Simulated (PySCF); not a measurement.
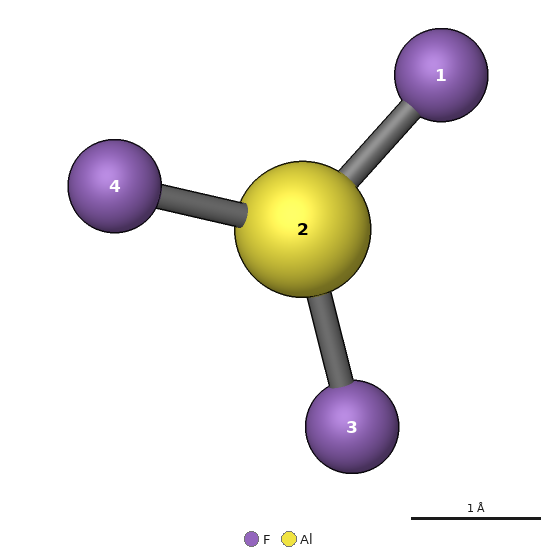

The view is orthographic, and the bar gives the scale. The geometry was computed by an optimisation with GFN2-xTB. No frequency run is at hand to confirm it as a minimum.

Write Cartesian coordinates in Å in the frame of the picture: x to the right, y up, z towards the viewer, origin at the mean of the atomic positions.

```xyz
4
AlF3
F    1.08   1.20  -0.25
Al   0.00   0.00   0.00
F    0.38  -1.54  -0.39
F   -1.46   0.34   0.64
```

Time and hardware: the TDDFT CAM-B3LYP/def2-SVPD run behind this (4 atoms in its input) took 3.8 s on one thread (processor not recorded).
